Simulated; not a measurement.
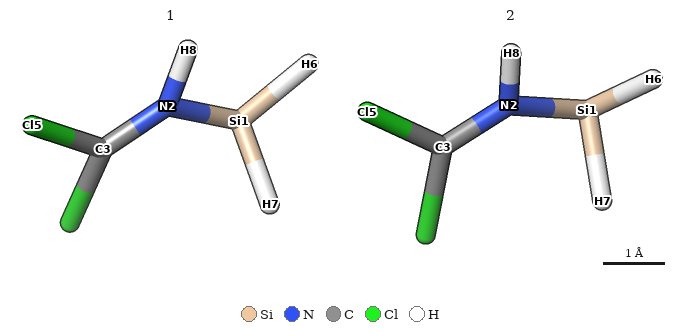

Two geometries of CH₃Cl₂NSi, drawn at one scale. One is the start of a relaxation, the other its converged end. A stick model, seen at a tilt.

Method: UKS PBE-D4/def2-SVP. (collinear spin; force threshold 0.02 eV/Å; at most 50 steps)

**Which one is relaxed?**

Structure 2 is the relaxed one. The run was meant to prepare an end point of a later path (hydrogen shift) calculation, from a guessed geometry; whether the relaxed structure still is that end point isn't judged here. Over 6 accepted moves (7 points after the start) the energy falls by 1.381 eV. The largest force component goes from 3.4 to 0.011 eV/Å. The line search rejected the trial step at point 4 of the run, counted from 0. The atom that moves furthest after the best rigid fit is a Cl atom (0.46 Å). By element the largest moves are Cl 0.46 Å, H 0.43 Å, Si 0.36 Å, N 0.13 Å, C 0.10 Å. Among the contacts that change: C–Si 2.610 → 2.939 Å, Cl–Si 3.290 → 3.470 Å, N–Si 1.716 → 1.882 Å, H–Si 1.492 → 1.527 Å. Among the angles between lasting bonds that change: C–N–H 140.9° → 112.4°, Si–N–H 95.0° → 113.0°, N–Si–H 106.8° → 92.1°. Among other motions, groups turn about C–N by about 20°. Cost: 36 s on 2 threads of Arm Neoverse V1, with other jobs on the host, peak memory 0.23 GiB.
